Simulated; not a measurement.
## Lattice dynamics of InPt3C (Pm-3m)

Wanted: phonon frequencies of InPt3C (Pm-3m) and what follows from them.

Method: DFT PBEsol, scalar-relativistic, plane waves, PAW; PAW set soft_1.

### Step 1. The structure

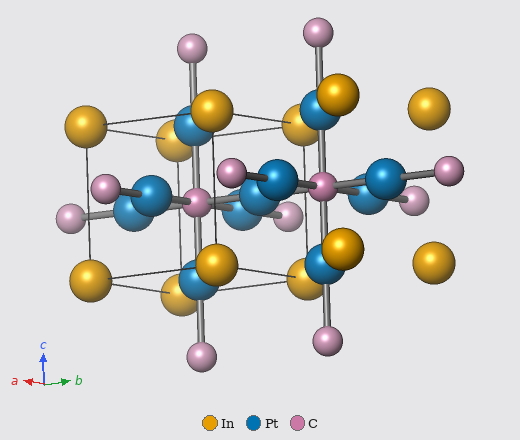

The cell as given, from a free direction (indium orange, platinum blue, carbon pink). 1×2×1 cells are drawn. Some periodic images of atoms are drawn too.

### Step 2. Rough relaxation

A rough relaxation comes first, because large forces or stress need no tight tolerances yet.

File input.yaml:

```yaml
crystal:
  lattice:
    - [4.258586, 0.0, 0.0]
    - [0.0, 4.258586, 0.0]
    - [0.0, 0.0, 4.258586]
  atoms:
    - { symbol: In, position: [0.0, 0.0, 0.0] }
    - { symbol: Pt, position: [0.5, 0.0, 0.5] }
    - { symbol: Pt, position: [0.5, 0.5, 0.0] }
    - { symbol: Pt, position: [0.0, 0.5, 0.5] }
    - { symbol: C, position: [0.5, 0.5, 0.5] }
kpoints:
  mp_grid: { grid: [6, 6, 6] }
hamiltonian:
  xc: pbesol
  pseudopotentials: { kind: paw, paw: { folder: soft_1 }, xc_functional: pbe }
scf:
  occupations: { method: gaussian, width: 0.1 }
output:
  forces: true
  stress: true
  eigenvalues: true
relax:
  adjacent_minimum: "off"
  f_tol: 0.05
  max_steps: 80
  cell: { stress_tol: 0.5 }
```

Run with:

```console
$ dft run input.yaml --threads 4 --pin off --max-ram 10240MiB --backend cpu --events-out ev --progress --plain --runs-dir out
```

Numbers of over 12 decimals in the logs are rounded to 6 here.

What it wrote:

```text
The last accepted step is kept in <dir> (removed where the run ends without a failure and the disk answers)
Engine: dft, aarch64-unknown-linux-gnu
Pseudopotentials: kind: paw
Pseudopotential: In, paw, valence charge 13, recommended cutoff 420 eV (normal), soft_1/In.paw
Pseudopotential: Pt, paw, valence charge 18, recommended cutoff 420 eV (normal), soft_1/Pt.paw
[...]
F+E_penalty+E_count = -42927.13577794 eV   max|allowed force component| = 1.231e-29 eV/Å   (the final SCF, on the basis selected at the relaxed cell)
  cell:  # Å, volume = 74.0234 Å³
    - [4.198778, 0, 0]
    - [0, 4.198778, 0]
    - [0, 0, 4.198778]
  atoms:
    - { symbol: In, position: [0, 0, 0] }
    - { symbol: Pt, position: [0.5, 0, 0.5] }
    - { symbol: Pt, position: [0.5, 0.5, 0] }
    - { symbol: Pt, position: [0, 0.5, 0.5] }
    - { symbol: C, position: [0.5, 0.5, 0.5] }
[key lines of the parts left out:]
SCF converged after 6 iterations
Free energy (F): -42927.135778 eV
Fermi energy:    19.421903 eV
P = ⅓ Tr σ = -0.0166 GPa (-0.166 kbar)
```

Wall time 5.6 s (4 threads of Arm Neoverse V1, shared host); peak memory 0.43 GiB.

Relaxation path:

```tsv
step	energy less that of the first step (eV)	largest force component (eV/Å)	pressure (GPa)	volume (Å³)
1	0.0000	0.0000	-8.31	77.23
2	-0.0336	0.0000	7.83	71.62
3	-0.0884	0.0000	-0.62	74.23
4	-0.0889	0.0000	-0.01	74.02
5*	-0.0871	0.0000	-0.02	74.02
```

Relaxation steps marked * repeat the geometry before them on a plane-wave basis chosen anew for their cell, so energy and pressure can jump there.

Forces are held to the 48 operations that the run works with; a distortion that breaks them can't arise in this run.

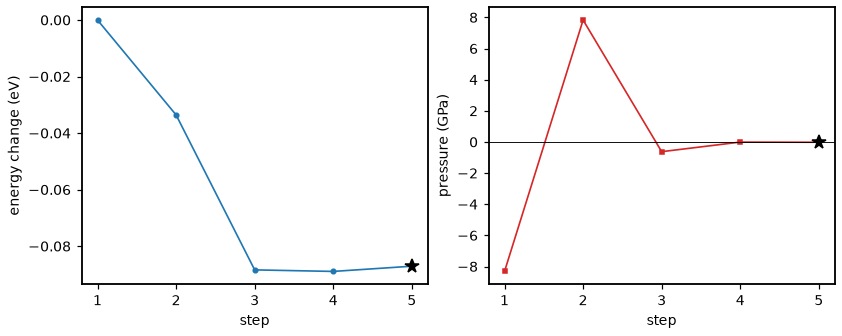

Energy and pressure along the relaxation. Stars mark steps on a basis chosen anew.

```tsv
conventional cell, symmetrised	before	after	change
a (Å)	4.259	4.199	-1.4 %
b (Å)	4.259	4.199	-1.4 %
c (Å)	4.259	4.199	-1.4 %
volume (Å³/atom)	15.45	14.80	-4.2 %
```

The relaxed structure:

```xyz
5
Lattice="4.1988 0.0000 0.0000 0.0000 4.1988 0.0000 0.0000 0.0000 4.1988" Properties=species:S:1:pos:R:3 pbc="T T T"
In    0.0000    0.0000    0.0000
Pt    2.0994    0.0000    2.0994
Pt    2.0994    2.0994    0.0000
Pt    0.0000    2.0994    2.0994
C     2.0994    2.0994    2.0994
```

This step gave:

* pressure: -0.01660 GPa
* volume per atom: 14.80 Å³
* gap on the k-mesh: 0 eV

In this step the volume went from 15.45 to 14.80 Å³/atom.

### Step 3. Relaxation

Harmonic phonons are second derivatives at a point where the forces vanish, and they are wanted at zero stress, so atoms and cell are relaxed first.

Changes to input.yaml since step 2:

```diff
@@ -2,5 +2,5 @@
   lattice:
-    - [4.258586, 0.0, 0.0]
-    - [0.0, 4.258586, 0.0]
-    - [0.0, 0.0, 4.258586]
+    - [4.1987780381, 0.0, 0.0]
+    - [0.0, 4.1987780381, 0.0]
+    - [0.0, 0.0, 4.1987780381]
   atoms:
@@ -12,3 +12,3 @@
 kpoints:
-  mp_grid: { grid: [6, 6, 6] }
+  mp_grid: { grid: [8, 8, 8] }
 hamiltonian:
@@ -22,6 +22,10 @@
   eigenvalues: true
+  write_density: true
+  write_potential: true
+  elf: true
+  volumetric_format: npy
 relax:
   adjacent_minimum: "off"
-  f_tol: 0.05
+  f_tol: 0.005
   max_steps: 80
-  cell: { stress_tol: 0.5 }
+  cell: { stress_tol: 0.05 }
```

What it wrote:

```text
[...]
Crystal: 5 atoms, lattice volume = 74.023 Å³
Basis set: ecut = 420 eV, 1419 PW (Γ), exchange–correlation on 60×60×60 points (8 copies of the dense FFT grid, shifted against one another)
Bands: 43, of which v1, the nominal top of the filled ones, is band 36 counted from 1 (35 counted from 0)
Symmetry: 48 space group operations
[...]
k-points: 35 of 512
[...]
SCF iter   1: F=—  HF=-42929.774384 eV  |F-HF|=—  |Δ(HF+E_count)|=         —  Δρ=1.08e-1  dr2=1.09e1  ethr=3.10e-3  ⟨swp⟩=5.8  Hψ=5021  notcnv=0  defer=1
[...]
SCF iter   8: F=-42927.162598 eV  HF=-42927.162598 eV  |F-HF|=3.27e-9  |Δ(HF+E_count)|=   1.46e-7  Δρ=5.62e-6  dr2=1.36e-8  ethr=1.41e-10  ⟨swp⟩=13.4  Hψ=10327  notcnv=0
SCF 1 converged in 8 iterations: F = -42927.162598 eV  dr2 = 1.36e-8
[...]
relax step   1: F+E_penalty+E_count = -42927.16259792 eV  Δ(F+E_penalty+E_count) = +0.000e0 eV  max|allowed force component| = 2.682e-28 eV/Å  Δτ_max = 0.0000 Å  P = -0.120 GPa  Ω = 74.023 Å³  (8 SCF iters, dr2 threshold 1.00e-7 eV, accepted)
Crystal: 5 atoms, lattice volume = 73.953 Å³
[...]
SCF iter   6: F=-42927.162649 eV  HF=-42927.162649 eV  |F-HF|=7.28e-12  |Δ(HF+E_count)|=  1.53e-10  Δρ=1.40e-7  dr2=1.23e-11  ethr=1.00e-12  ⟨swp⟩=4.5  Hψ=6834  notcnv=0
SCF 2 converged in 6 iterations: F = -42927.162649 eV  dr2 = 1.23e-11
relax step   2: F+E_penalty+E_count = -42927.16264917 eV  Δ(F+E_penalty+E_count) = -5.124e-5 eV  max|allowed force component| = 6.416e-29 eV/Å  Δτ_max = 0.0000 Å  P = +0.090 GPa  Ω = 73.953 Å³  energy of the carried Pulay correction = +4.445e-5 eV  (6 SCF iters, accepted)
Crystal: 5 atoms, lattice volume = 73.983 Å³
[...]
SCF iter   6: F=-42927.162639 eV  HF=-42927.162639 eV  |F-HF|=0.00e0  |Δ(HF+E_count)|=  4.37e-11  Δρ=7.20e-8  dr2=4.07e-12  ethr=1.00e-12  ⟨swp⟩=4.0  Hψ=6333  notcnv=0
SCF 3 converged in 6 iterations: F = -42927.162639 eV  dr2 = 4.07e-12
[...]
relax step   3: F+E_penalty+E_count = -42927.16263860 eV  Δ(F+E_penalty+E_count) = +1.057e-5 eV  max|allowed force component| = 9.645e-29 eV/Å  Δτ_max = 0.0000 Å  P = -0.000 GPa  Ω = 73.983 Å³  energy of the carried Pulay correction = +2.548e-5 eV  (6 SCF iters, accepted)
[...]
SCF iter   1: F=—  HF=-42927.162610 eV  |F-HF|=—  |Δ(HF+E_count)|=         —  Δρ=3.05e-6  dr2=1.35e-9  ethr=9.52e-8  ⟨swp⟩=3.0  Hψ=8762  notcnv=0
eigensolver tolerance schedule: the retry pair's looser diagonalisation over-reported the residual by 50094.92 of it (diagonalisation noise at an unbounded share of the residual, at the tolerance the schedule requests for it); recorded, not acted on — ethr = c·dr2/N_el stays at c = 1.0e-1
[...]
SCF iter   2: F=—  HF=-42927.162593 eV  |F-HF|=—  |Δ(HF+E_count)|=   1.70e-5  Δρ=1.36e-6  dr2=2.62e-10  ethr=1.90e-12  ⟨swp⟩=3.0  Hψ=3618  notcnv=0
[...]
SCF iter   7: F=-42927.162593 eV  HF=-42927.162593 eV  |F-HF|=1.46e-11  |Δ(HF+E_count)|=  1.46e-11  Δρ=1.30e-9  dr2=1.17e-15  ethr=1.00e-12  ⟨swp⟩=2.1  Hψ=3948  notcnv=0
SCF 4 converged in 7 iterations: F = -42927.162593 eV  dr2 = 1.17e-15
relax step   4: F+E_penalty+E_count = -42927.16259274 eV  Δ(F+E_penalty+E_count) = +4.586e-5 eV  max|allowed force component| = 4.617e-29 eV/Å  Δτ_max = 0.0000 Å  P = +0.000 GPa  Ω = 73.983 Å³  stress off target by 3.32e-5 GPa  SCF on the basis re-selected at this cell (its energy is not comparable with the rows above)  (7 SCF iters)
[...]
SCF converged after 7 iterations
Free energy (F): -42927.162593 eV
[...]
Internal energy: -42927.146610 eV  (E = F + TS)
E sigma→0 (E₀):  -42927.154601 eV
Entropy (-TS):   -0.015983 eV (-3.197 meV/atom)
Fermi energy:    19.374291 eV
[...]
--- Stress (GPa, compression-positive) ---
        0.000033       0.000000       0.000000
        0.000000       0.000033      -0.000000
        0.000000      -0.000000       0.000033
  P = ⅓ Tr σ = 0.0000 GPa (0.000 kbar)
--- Band table (eV; the first three rows and the last of 35) ---
  k-point 0: bands = [... 32 lower, 18.4388, 18.4804, 18.4804, 18.4804, 20.8725, 20.8725, 20.8725, 21.9128, ... 3 higher]
  k-point 1: bands = [... 32 lower, 18.3078, 18.4807, 18.5750, 18.5750, 20.4562, 21.1654, 21.1654, 22.3206, ... 3 higher]
  k-point 2: bands = [... 32 lower, 17.9316, 18.4815, 18.8092, 18.8092, 20.4471, 21.9325, 21.9325, 22.4208, ... 3 higher]
  k-point 34: bands = [... 32 lower, 17.1599, 18.2712, 18.2712, 18.2712, 20.4523, 20.4523, 20.4523, 20.6269, ... 3 higher]
--- Relaxed structure (3 steps of the walk, 3 accepted, 1 SCFs on fresh bases) ---
[...]
cell:  # Å, volume = 73.9829 Å³
    - [4.198014, 0, 0.0]
    - [0, 4.198014, 0]
    - [0.0, 0, 4.198014]
  atoms:
    - { symbol: In, position: [0, 0, 0] }
    - { symbol: Pt, position: [0.500000, 0, 0.500000] }
    - { symbol: Pt, position: [0.500000, 0.500000, 0] }
    - { symbol: Pt, position: [0, 0.500000, 0.500000] }
    - { symbol: C, position: [0.500000, 0.500000, 0.500000] }
```

Elapsed: 7.4 s, on 4 threads; peak memory 0.45 GiB; 28 s of CPU time.

Little changed from the start: no atom moved by 0.005 Å and no cell edge by 0.1 %.

Numbers from this step:

```
pressure : 3.32e-5 GPa
```

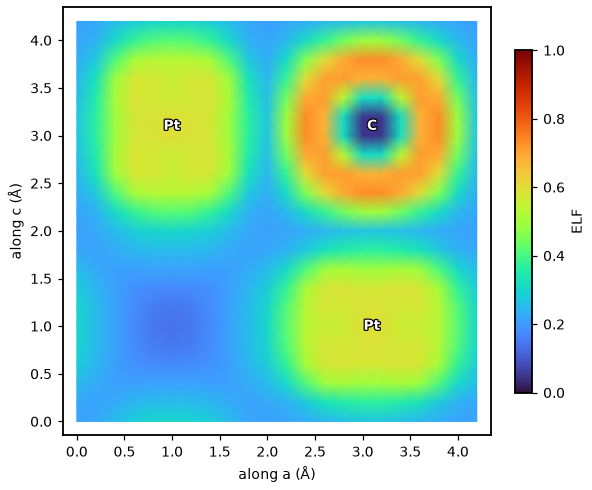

ELF in the ac plane at fractional y = 0.500, with atoms of Pt and C within 0.2 Å of it. It is the smooth field of the valence electrons, not physical close to the nuclei. The map starts off the cell's origin, so that atoms lie inside it.

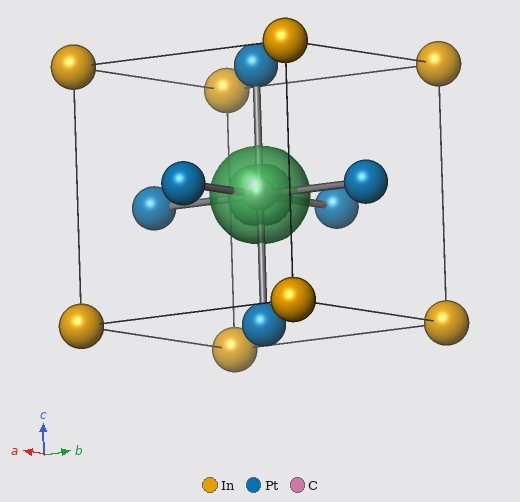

Surface of ELF = 0.65.

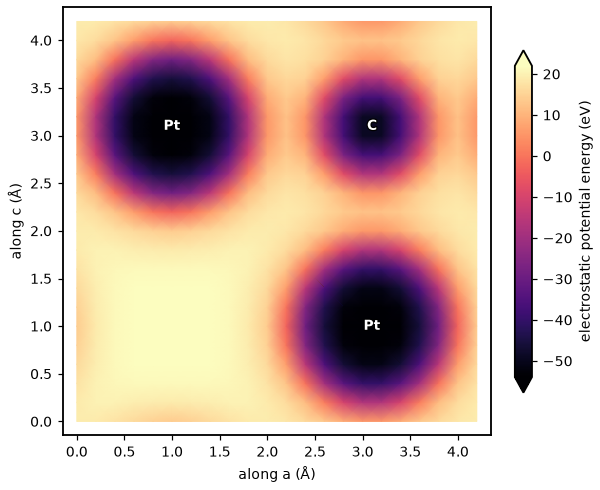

Electrostatic potential energy in the ac plane at fractional y = 0.500, with atoms of Pt and C within 0.2 Å of it. With pseudopotentials it is smooth inside the atoms' cores, unlike the true potential. The map starts off the cell's origin, so that atoms lie inside it.

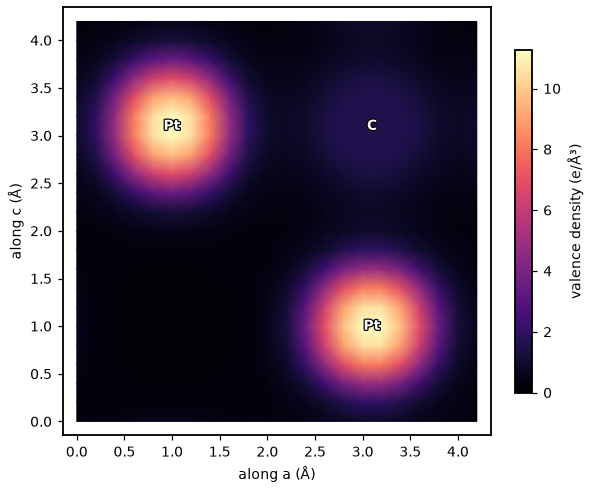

Valence density in the ac plane at fractional y = 0.500, with atoms of Pt and C within 0.2 Å of it. It is the smooth field of the valence electrons, not physical close to the nuclei. The map starts off the cell's origin, so that atoms lie inside it.

In this step the volume went from 14.80 to 14.80 Å³/atom.

### Step 4. Relaxing to small forces for the phonons

Phonons need a cell at rest on their own settings, so the relaxation is repeated with tight tolerances on forces and stress, using the mesh and the filling of the phonon run that follows.

input.yaml, the sections that differ from step 3:

```yaml
crystal:
  lattice:
    - [4.198013796, 0.0, 0.0]
    - [0.0, 4.198013796, 0.0]
    - [0.0, 0.0, 4.198013796]
  atoms:
    - { symbol: In, position: [0.0, 0.0, 0.0] }
    - { symbol: Pt, position: [0.5, 0.0, 0.5] }
    - { symbol: Pt, position: [0.5, 0.5, 0.0] }
    - { symbol: Pt, position: [0.0, 0.5, 0.5] }
    - { symbol: C, position: [0.5, 0.5, 0.5] }
scf:
  occupations: { method: methfessel_paxton, width: 0.2 }
output:
  forces: true
  stress: true
  eigenvalues: true
relax:
  adjacent_minimum: "off"
  f_tol: 0.001
  max_steps: 60
  cell: { stress_tol: 0.01 }
# kpoints, hamiltonian: as in step 3
```

What it wrote:

```text
[...]
Crystal: 5 atoms, lattice volume = 73.983 Å³
Basis set: ecut = 420 eV, 1419 PW (Γ), exchange–correlation on 60×60×60 points (8 copies of the dense FFT grid, shifted against one another)
Bands: 43, of which v1, the nominal top of the filled ones, is band 36 counted from 1 (35 counted from 0)
Symmetry: 48 space group operations
[...]
k-points: 35 of 512
[...]
--- Relaxed structure (3 steps of the walk, 3 accepted, 1 SCFs on fresh bases) ---
[...]
cell:  # Å, volume = 73.9698 Å³
    - [4.197765, 0, 0]
    - [0, 4.197765, 0]
    - [0, 0, 4.197765]
  atoms:
    - { symbol: In, position: [0, 0, 0] }
    - { symbol: Pt, position: [0.5, 0, 0.5] }
    - { symbol: Pt, position: [0.5, 0.5, 0] }
    - { symbol: Pt, position: [0, 0.5, 0.5] }
    - { symbol: C, position: [0.5, 0.5, 0.5] }
[key lines of the parts left out:]
SCF converged after 5 iterations
Free energy (F): -42927.158076 eV
Fermi energy:    19.389274 eV
P = ⅓ Tr σ = -0.0001 GPa (-0.001 kbar)
```

The job ended after 6.2 s (4 threads; peak memory 0.45 GiB; 23 s of CPU time).

Little changed from the start: no atom moved by 0.005 Å and no cell edge by 0.1 %.

Numbers from this step:

```yaml
pressure: -1.17e-4 GPa
volume_per_atom: 14.79 Å³
```

The forces vanish by symmetry and the pressure is 0.000 GPa, within the tolerances set. The cell now holds 14.79 Å³/atom.

### Step 5. Zone-centre response

The zone centre comes first: it holds the modes that light can see, as far as symmetry allows. No field response is asked, since the mesh shows no gap.

input.yaml, the sections that differ from step 4:

```yaml
crystal:
  lattice:
    - [4.1977651068, 0.0, 0.0]
    - [0.0, 4.1977651068, 0.0]
    - [0.0, 0.0, 4.1977651068]
  atoms:
    - { symbol: In, position: [0.0, 0.0, 0.0] }
    - { symbol: Pt, position: [0.5, 0.0, 0.5] }
    - { symbol: Pt, position: [0.5, 0.5, 0.0] }
    - { symbol: Pt, position: [0.0, 0.5, 0.5] }
    - { symbol: C, position: [0.5, 0.5, 0.5] }
output:
  eigenvalues: true
phonons:
  method: dfpt
# kpoints, hamiltonian, scf: as in step 4
# relax: removed
```

What it wrote:

```text
zone centre: on kpoints.mp_grid the ground state, and the responses unless they are solved on pairs of k-points, stand on 125 of the mesh's 512 k-points, reduced under 8 symmetry operations, with k and −k counted as one. Each operation leaves every solved displacement unchanged or reverses it
[...]
Crystal: 5 atoms, lattice volume = 73.970 Å³
Basis set: ecut = 420 eV, 1419 PW (Γ), exchange–correlation on 60×60×60 points (8 copies of the dense FFT grid, shifted against one another)
Bands: 43, of which v1, the nominal top of the filled ones, is band 36 counted from 1 (35 counted from 0)
Symmetry: 48 space group operations
k-points: 125 of 512 (irreducible under 8 space group operations)
[...]
SCF iter   1: F=—  HF=-42929.761793 eV  |F-HF|=—  |Δ(HF+E_count)|=         —  Δρ=1.08e-1  dr2=1.09e1  ethr=3.10e-3  ⟨swp⟩=5.3  Hψ=17492  notcnv=0
[...]
SCF iter  11: F=-42927.158076 eV  HF=-42927.158076 eV  |F-HF|=2.18e-11  |Δ(HF+E_count)|=  2.18e-11  S|Δr|=    0.00e0  Δρ=6.91e-8  dr2=3.80e-12  ethr=1.00e-12  ⟨swp⟩=10.2  Hψ=24860  notcnv=0
SCF 1 converged in 11 iterations: F = -42927.158076 eV  dr2 = 3.80e-12
[...]
DFPT response loops at Γ: preconditioner auto → Kerker (q_TF=auto, 2.710 Å⁻¹) (partly filled bands, converged f_vac=0.000); β = 1.00, the filter's whole step (`scf.mixing.beta` (0.50) is not read by the response loops under this deck's `scf.mixing.preconditioner`; to damp them name `kerker` or `kerker_dos`, under which they read `scf.mixing.beta`, and type it under 1.00, their step now; both keys bind the ground state too); Broyden in place of MSR1
SCF converged after 11 iterations
[...]
Free energy (F): -42927.158076 eV
[...]
Internal energy: -42927.154234 eV  (E = F + TS)
E sigma→0 (E₀):  -42927.157115 eV
Entropy (-TS):   -0.003842 eV (-0.768 meV/atom)
Fermi energy:    19.389274 eV
[...]
--- Band table (eV; the first three rows and the last of 125) ---
  k-point 0: bands = [... 32 lower, 18.4441, 18.4881, 18.4881, 18.4881, 20.8760, 20.8760, 20.8760, 21.9186, ... 3 higher]
  k-point 1: bands = [... 32 lower, 18.3130, 18.4885, 18.5831, 18.5831, 20.4610, 21.1689, 21.1689, 22.3274, ... 3 higher]
  k-point 2: bands = [... 32 lower, 17.9367, 18.4893, 18.8181, 18.8181, 20.4525, 21.9359, 21.9359, 22.4293, ... 3 higher]
  k-point 124: bands = [... 32 lower, 17.1643, 18.2777, 18.2777, 18.2777, 20.4597, 20.4597, 20.4597, 20.6301, ... 3 higher]
--- Phonons (Γ-DFPT): 4 representative perturbations + reference, on 125 of 512 k-points (Σ response iterations 15) ---
  k mesh reduced under 8 symmetry operations, with k and −k counted as one. Each operation leaves every solved displacement unchanged or reverses it
  ASR residual: 6.352e-5 → 0.000e0 eV/Å²; symmetrization residual: 2.386e-6 eV/Å²
  ASR residual per site (eV/Å²): 1.64e-5 6.35e-5 6.35e-5 6.35e-5 1.02e-5
  Γ frequencies (cm⁻¹): -65.64 -65.64 -65.64 0.00 0.00 0.00 17.64 17.64 17.64 95.69 95.69 95.69 371.11 371.11 371.11
  non-analytic LO–TO correction: not included (Born effective charges unavailable; polar crystals: no LO–TO splitting at Γ)
```

Run time: 60 s. Hardware: 4 threads; peak memory 1.4 GiB.

Numbers from this step:

```
sum-rule residual before enforcement                    : 6.35e-5 eV/Å²
point group                                             : m-3m
highest optical mode at the zone centre (no LO-TO term) : 371.1 cm⁻¹
lowest optical zone-centre mode                         : -65.64 cm⁻¹
```

Patterns of degenerate modes are one choice out of their space. The modes at Γ (shares of kinetic energy by element, %) (negative means imaginary):

```tsv
mode	frequency (cm⁻¹)	symmetry	In %	Pt %	C %
1	-65.6	T2u	0	100	0
2	-65.6	T2u	0	100	0
3	-65.6	T2u	0	100	0
4	0.0	acoustic	16	82	2
5	0.0	acoustic	16	82	2
6	0.0	acoustic	16	82	2
7	17.6	T1u	2	87	11
8	17.6	T1u	2	87	11
9	17.6	T1u	2	87	11
10	95.7	T1u	82	18	0
11	95.7	T1u	82	18	0
12	95.7	T1u	82	18	0
13	371.1	T1u	0	13	87
14	371.1	T1u	0	13	87
15	371.1	T1u	0	13	87
```

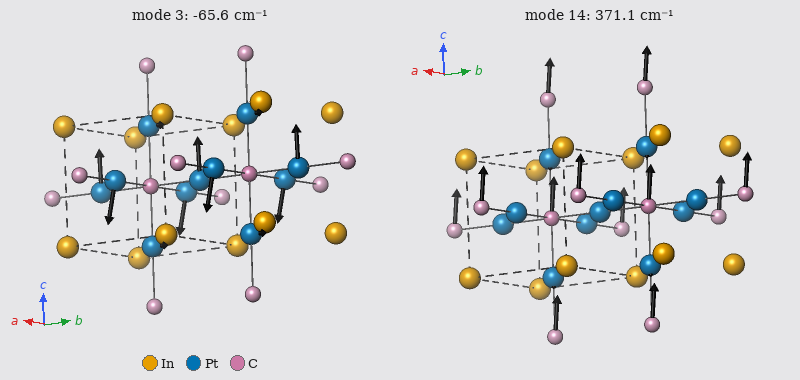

Displacement patterns of modes 3 and 14 at Γ; arrows are exaggerated. 1×2×1 cells are drawn. Some periodic images of atoms are drawn too.

Before it was imposed, the acoustic sum rule was missed by 6.4e-5 eV/Å². Small misses are needed for a sound result but don't prove that mesh and cutoff are converged. The lowest optical mode is imaginary, 65.6i cm⁻¹, so the energy falls along it.

(Continued in part 2 of 2.)

[Logs are printed without paths, hosts, clocks, repeated set-up lines and the standing remarks that a program may print on its own settings, such as how far it seeks lower states.]

[Hosts, paths, dates, database ids (printed as entryN), source tags and the programs' standing remarks are cut or masked in the printed files.]
